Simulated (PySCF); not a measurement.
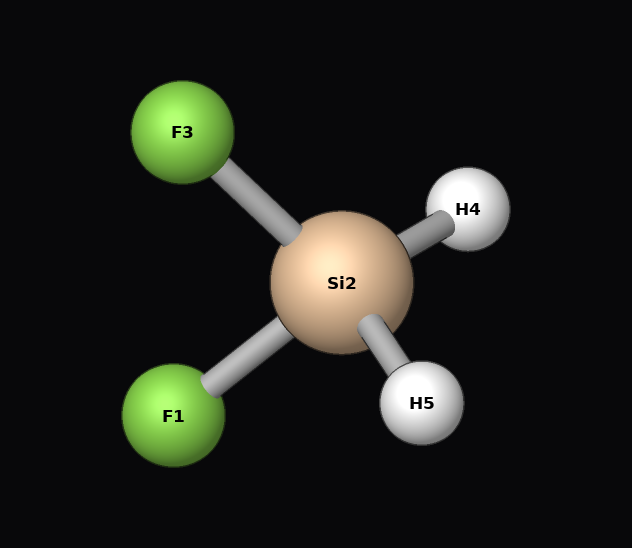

The questions are on isotropic NMR shieldings of the H atoms. Geometry: a frame of a GFN2-xTB molecular-dynamics simulation, not a minimum. Level of theory: GIAO PBE0/pcSseg-1 NMR shielding, non-relativistic, gas phase (PySCF 2.14.0).

Give the isotropic NMR shieldings of the H atoms atom by atom.

| atom | σ (ppm) |
| --- | --- |
| H4 | 26.27 |
| H5 | 26.86 |

Cost: the PBE0/pcSseg-1 NMR shielding run behind this (5 atoms in its input) took 1.7 s of wall time on one thread of AMD EPYC 7R43, with a peak memory of 0.37 GiB. The host was shared with other jobs, which can slow a run.
